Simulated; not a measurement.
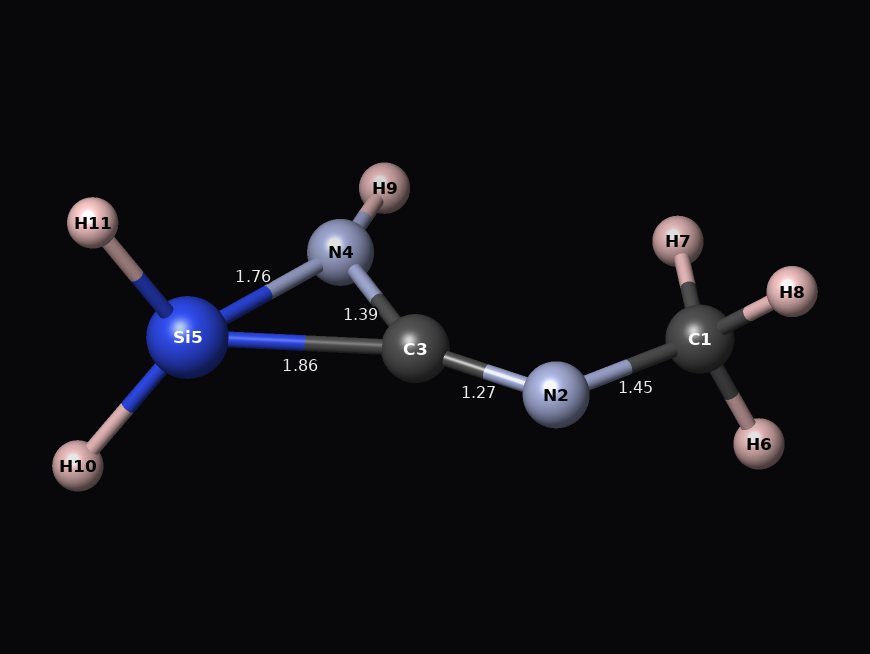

The numbers beside the sticks are distances in Å. Sticks don't show bond order. The geometry was computed by an optimisation with PBE-D4/def2-SVP. No frequency run is at hand to confirm it as a minimum.

Which of the marked bonds are single, double, triple or aromatic?

C1–N2 single; N2–C3 double; C3–N4 single; C3–Si5 single; N4–Si5 single.

Give the structure as SMILES.

C/N=C1\N[SiH2]1

The calculation behind this (11 atoms in its input) took 13 s of wall time on 4 threads of Arm Neoverse V2. The host was shared, and the program was a development build.
